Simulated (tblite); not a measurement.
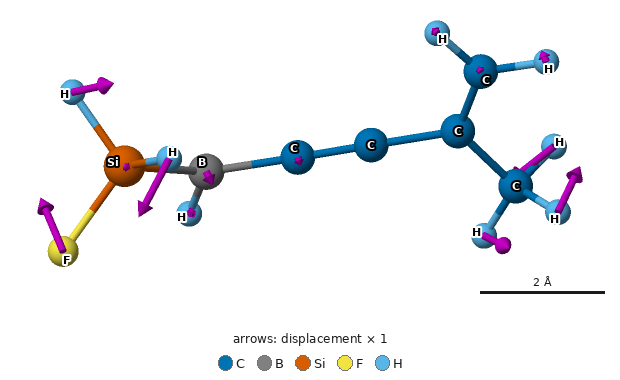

This is a relaxation of C5H8BFSi. The starting structure is drawn; purple arrows show the displacements, at their true length. The two geometries are superimposed by the best rigid fit.

Style: ball-and-stick. Shown from a free direction.

Theory: GFN2-xTB geometry optimisation, gas phase in tblite. 

**Describe the change and its energy.**

After 130 geometry steps the energy has fallen by 51.5 kJ/mol. The F atom moves most after the best rigid fit: 1.10 Å. Largest moves by element: F 1.10 Å, H 1.08 Å, B 0.25 Å, C 0.14 Å, Si 0.11 Å. Some distances before and after: F–Si 1.705 → 1.627 Å, B–C 1.531 → 1.484 Å, C–H 1.127 → 1.087 Å, C–C 1.442 → 1.412 Å. Among the angles between lasting bonds that change: B–Si–H 107.2° → 117.5°, F–Si–H 109.8° → 101.5°, F–Si–H 109.2° → 101.6°. Among other motions, groups turn about C–C by about 55°.

Run time: the GFN2-xTB geometry optimisation behind this (16 atoms in its input) took 1.4 s on one thread of Intel Xeon at 2.7 GHz, with a peak memory of 0.18 GiB. The host was shared with other jobs.
